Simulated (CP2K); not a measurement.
**PBE0/TZV2P-MOLOPT-PBE0-GTH (core potential) run of GeH2O2 (SMILES [OH][Ge][OH])**

What is the energy change on altering one bond length of GeH2O2 at PBE0/TZV2P-MOLOPT-PBE0-GTH (core potential)? 

The calculation is run with CP2K 2026.2.

6 further runs of the same task are left out: 6 set aside as unsound or not needed.

**1. The structure to begin with**

The species is GeH2O2 (5 atoms), meant as a singlet with charge 0. SMILES: `[OH][Ge][OH]`. The coordinates come from a PBE0-D4/def2-TZVP relaxation. This is one conformer, not always the lowest.

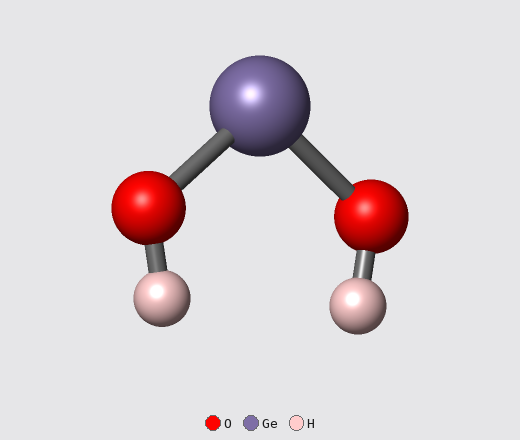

The structure, seen from a chosen angle (oxygen red, germanium purple, hydrogen pink).

**2. A single-point energy at PBE0/TZV2P-MOLOPT-PBE0-GTH (core potential)**

molecule.inp

```
&GLOBAL
    PROJECT molecule
    RUN_TYPE ENERGY
    PRINT_LEVEL MEDIUM
&END GLOBAL

&FORCE_EVAL
    METHOD QUICKSTEP
    &DFT
        BASIS_SET_FILE_NAME BASIS_MOLOPT_UZH
        BASIS_SET_FILE_NAME BASIS_ADMM_UZH
        POTENTIAL_FILE_NAME POTENTIAL_UZH
        &QS
            METHOD GPW
            EPS_DEFAULT 1.0E-10
        &END QS
        &MGRID
            CUTOFF 400
            REL_CUTOFF 50
            NGRIDS 4
        &END MGRID
        &POISSON
            PERIODIC NONE
            POISSON_SOLVER MULTIPOLE
        &END POISSON
        &SCF
            SCF_GUESS ATOMIC
            EPS_SCF 1.0E-06
            MAX_SCF 100
            ADDED_MOS 3
            &DIAGONALIZATION
                ALGORITHM STANDARD
            &END DIAGONALIZATION
            &MIXING
                METHOD DIRECT_P_MIXING
                ALPHA 0.4
            &END MIXING
        &END SCF
        &XC
            &XC_FUNCTIONAL
                &PBE
                    SCALE_X 0.75
                    SCALE_C 1.0
                &END PBE
            &END XC_FUNCTIONAL
            &HF
                FRACTION 0.25
                &SCREENING
                    EPS_SCHWARZ 1.0E-09
                &END SCREENING
                &MEMORY
                    MAX_MEMORY 1050
                &END MEMORY
            &END HF
        &END XC
        &AUXILIARY_DENSITY_MATRIX_METHOD
            ADMM_TYPE ADMMS
            EXCH_CORRECTION_FUNC PBEX
        &END AUXILIARY_DENSITY_MATRIX_METHOD
        &PRINT
            &MOMENTS
                PERIODIC F
                REFERENCE COM
                MAX_MOMENT 1
            &END MOMENTS
            &MO ON
                ENERGIES T
                OCCUPATION_NUMBERS T
                NDIGITS 6
                &EACH
                    QS_SCF 0
                &END EACH
                ADD_LAST NUMERIC
            &END MO
            &HIRSHFELD OFF
            &END HIRSHFELD
        &END PRINT
    &END DFT
    &SUBSYS
        &CELL
            ABC 9.7 8.4 8.8
            PERIODIC NONE
        &END CELL
        &COORD
            O     -1.341000    -0.099500    -0.377400
            Ge    -0.316400    -0.895800     0.855300
            O      1.281900    -0.142300     0.570200
            H     -0.940900     0.550800    -0.961500
            H      1.366400     0.513200    -0.127900
        &END COORD
        &TOPOLOGY
            &CENTER_COORDINATES
            &END CENTER_COORDINATES
        &END TOPOLOGY
        &KIND O
            BASIS_SET ORB TZV2P-MOLOPT-PBE0-GTH-q6
            BASIS_SET AUX_FIT admm-tzp-q6
            POTENTIAL GTH-PBE0-q6
        &END KIND
        &KIND Ge
            BASIS_SET ORB TZV2P-MOLOPT-PBE0-GTH-q4
            BASIS_SET AUX_FIT admm-tzp-q4
            POTENTIAL GTH-PBE0-q4
        &END KIND
        &KIND H
            BASIS_SET ORB TZV2P-MOLOPT-PBE0-GTH-q1
            BASIS_SET AUX_FIT admm-tzp-q1
            POTENTIAL GTH-PBE0-q1
        &END KIND
    &END SUBSYS
&END FORCE_EVAL
```

Started as:

```
$ OMP_NUM_THREADS=1 cp2k.psmp -i molecule.inp -o molecule.out
```

The program printed:

```text
CP2K| version string:                                       CP2K version 2026.2
[...]
 GLOBAL| Method name                                                        CP2K
[...]
 GLOBAL| Run type                                                         ENERGY
[...]
 DFT| Spin restricted Kohn-Sham (RKS) calculation                            RKS
 DFT| Multiplicity                                                             1
[...]
 DFT| Charge                                                                   0
[...]
 FUNCTIONAL| PBE:
 QS| Method:                                                                 GPW
[...]
 QS| Density cutoff [a.u.]:                                                200.0
[...]
 QS| Relative density cutoff [a.u.]:                                        25.0
[...]
                             - Atoms:                                          5
[...]
                             - Spherical basis functions:                    115
[...]
 Number of electrons:                                                         18
[...]
     1 P_Mix/Diag. 0.40E+00    1.9     1.54344429       -35.0777908276 -3.51E+01
[...]
    15 DIIS/Diag.  0.13E-05    1.4     0.00000057       -37.1434661192 -1.92E-11
  *** SCF run converged in    15 steps ***
[...]
  Overlap energy of the core charge distribution:               0.00000019095533
  Self energy of the core charge distribution:                -93.61380133849870
  Core Hamiltonian energy:                                     26.49956779713705
  Hartree energy:                                              38.78956658328002
  Exchange-correlation energy:                                 -6.79174129346400
  Hartree-Fock Exchange energy:                                -2.02705805858630
  Total energy:                                               -37.14346611917661
[...]
                     Mulliken Population Analysis
 #  Atom  Element  Kind  Atomic population                           Net charge
       1     O        1          6.502896                             -0.502896
       2     Ge       2          3.238317                              0.761683
       3     O        1          6.502905                             -0.502905
       4     H        3          0.877849                              0.122151
       5     H        3          0.878033                              0.121967
 # Total charge                             18.000000                 -0.000000
[...]
  Dipole moment [Debye]
    X=  0.3453552E+00 Y=  0.9678185E+00 Z= -0.9463325E+00  Total=      1.3969567
 ENERGY| Total FORCE_EVAL ( QS ) energy [hartree]            -37.143466119176608
[...]
```

Run time: 22 s. Hardware: 1 thread of Arm Neoverse V2, shared host; peak memory 0.72 GiB.

**3. The distorted shape at the same level**

run.inp

```
&FORCE_EVAL
    METHOD QUICKSTEP
    &DFT
        BASIS_SET_FILE_NAME BASIS_MOLOPT_UZH
        BASIS_SET_FILE_NAME BASIS_ADMM_UZH
        POTENTIAL_FILE_NAME POTENTIAL_UZH
        CHARGE 0
        MULTIPLICITY 1
        &QS
            METHOD GPW
            EPS_DEFAULT 1.0E-10
        &END QS
        &MGRID
            CUTOFF 400
            REL_CUTOFF 50
            NGRIDS 4
        &END MGRID
        &POISSON
            PERIODIC NONE
            POISSON_SOLVER MULTIPOLE
        &END POISSON
        &SCF
            SCF_GUESS ATOMIC
            EPS_SCF 1.0E-06
            MAX_SCF 80
            ADDED_MOS 10
            &DIAGONALIZATION
                ALGORITHM STANDARD
            &END DIAGONALIZATION
            &MIXING
                METHOD DIRECT_P_MIXING
                ALPHA 0.4
            &END MIXING
        &END SCF
        &XC
            &XC_FUNCTIONAL
                &PBE
                    SCALE_X 0.75
                    SCALE_C 1.0
                &END PBE
            &END XC_FUNCTIONAL
            &HF
                FRACTION 0.25
                &SCREENING
                    EPS_SCHWARZ 1.0E-09
                    SCREEN_ON_INITIAL_P F
                &END SCREENING
                &INTERACTION_POTENTIAL
                    POTENTIAL_TYPE COULOMB
                &END INTERACTION_POTENTIAL
                &MEMORY
                    MAX_MEMORY 1050
                &END MEMORY
            &END HF
        &END XC
        &AUXILIARY_DENSITY_MATRIX_METHOD
            ADMM_TYPE ADMMS
            EXCH_CORRECTION_FUNC PBEX
        &END AUXILIARY_DENSITY_MATRIX_METHOD
        &PRINT
            &MOMENTS
                PERIODIC F
                REFERENCE COM
                MAX_MOMENT 1
            &END MOMENTS
            &MO ON
                ENERGIES T
                OCCUPATION_NUMBERS T
                NDIGITS 6
                &EACH
                    QS_SCF 0
                &END EACH
                ADD_LAST NUMERIC
            &END MO
            &HIRSHFELD OFF
            &END HIRSHFELD
        &END PRINT
    &END DFT
    &SUBSYS
        &CELL
            ABC [angstrom] 9.7 8.5 8.8
            PERIODIC NONE
        &END CELL
        &COORD
            UNIT bohr
            O     -2.5580693    -0.3737897    -0.5153472
            Ge    -0.6218560    -1.8785786     1.8141182
            O      2.3984933    -0.4546700     1.2753573
            H     -1.8019899     0.8550992    -1.6191362
            H      2.5821218     0.9698074    -0.2416960
        &END COORD
        &TOPOLOGY
            &CENTER_COORDINATES
            &END CENTER_COORDINATES
        &END TOPOLOGY
        &KIND O
            BASIS_SET ORB TZV2P-MOLOPT-PBE0-GTH-q6
            BASIS_SET AUX_FIT admm-tzp-q6
            POTENTIAL GTH-PBE0-q6
        &END KIND
        &KIND Ge
            BASIS_SET ORB TZV2P-MOLOPT-PBE0-GTH-q4
            BASIS_SET AUX_FIT admm-tzp-q4
            POTENTIAL GTH-PBE0-q4
        &END KIND
        &KIND H
            BASIS_SET ORB TZV2P-MOLOPT-PBE0-GTH-q1
            BASIS_SET AUX_FIT admm-tzp-q1
            POTENTIAL GTH-PBE0-q1
        &END KIND
    &END SUBSYS
&END FORCE_EVAL

&GLOBAL
    PROJECT_NAME run
    RUN_TYPE ENERGY
    PRINT_LEVEL MEDIUM
&END GLOBAL
```

Started as:

```
$ OMP_NUM_THREADS=1 cp2k.psmp run.inp > run.out
```

The program printed:

```text
CP2K| version string:                                       CP2K version 2026.2
[...]
 GLOBAL| Method name                                                        CP2K
[...]
 GLOBAL| Run type                                                         ENERGY
[...]
 DFT| Spin restricted Kohn-Sham (RKS) calculation                            RKS
 DFT| Multiplicity                                                             1
[...]
 DFT| Charge                                                                   0
[...]
 FUNCTIONAL| PBE:
 QS| Method:                                                                 GPW
[...]
 QS| Density cutoff [a.u.]:                                                200.0
[...]
 QS| Relative density cutoff [a.u.]:                                        25.0
[...]
                             - Atoms:                                          5
[...]
                             - Spherical basis functions:                    115
[...]
 Number of electrons:                                                         18
[...]
     1 P_Mix/Diag. 0.40E+00    1.9     1.95915174       -35.1444884311 -3.51E+01
[...]
    15 DIIS/Diag.  0.18E-05    1.4     0.00000088       -37.1290841547 -2.15E-11
  *** SCF run converged in    15 steps ***
[...]
  Overlap energy of the core charge distribution:               0.00000015474884
  Self energy of the core charge distribution:                -93.61380133849870
  Core Hamiltonian energy:                                     26.30316920817153
  Hartree energy:                                              38.93717276619716
  Exchange-correlation energy:                                 -6.74616794550479
  Hartree-Fock Exchange energy:                                -2.00945699980697
  Total energy:                                               -37.12908415469293
[...]
                     Mulliken Population Analysis
 #  Atom  Element  Kind  Atomic population                           Net charge
       1     O        1          6.502520                             -0.502520
       2     Ge       2          3.229592                              0.770408
       3     O        1          6.586615                             -0.586615
       4     H        3          0.880698                              0.119302
       5     H        3          0.800575                              0.199425
 # Total charge                             18.000000                 -0.000000
[...]
  Dipole moment [Debye]
    X=  0.3707263E+00 Y=  0.1031531E+01 Z= -0.1009343E+01  Total=      1.4900562
 ENERGY| Total FORCE_EVAL ( QS ) energy [hartree]            -37.129084154692933
[...]
```

Run time: 22 s. Hardware: 1 thread of Arm Neoverse V2, shared host; peak memory 0.72 GiB.

**4. Results**

Level: PBE0/TZV2P-MOLOPT-PBE0-GTH (core potential).

| quantity | value |
| --- | --- |
| first shape: total energy | -37.14347 Eh |
| first shape: dipole moment | 1.40 D |
| first shape: HOMO energy | -8.14 eV |
| first shape: LUMO energy | -1.57 eV |
| first shape: HOMO–LUMO gap | 6.57 eV |
| distorted shape: total energy | -37.12908 Eh |
| distorted shape: dipole moment | 1.49 D |
| distorted shape: HOMO energy | -8.11 eV |
| distorted shape: LUMO energy | -1.54 eV |
| distorted shape: HOMO–LUMO gap | 6.57 eV |
| energy change with the O3–H5 bond stretched from 0.961 to 1.105 Å | 0.391 eV |

What this shows: With the O3–H5 bond stretched from 0.961 to 1.105 Å the energy rises by 0.39 eV (9.0 kcal/mol).
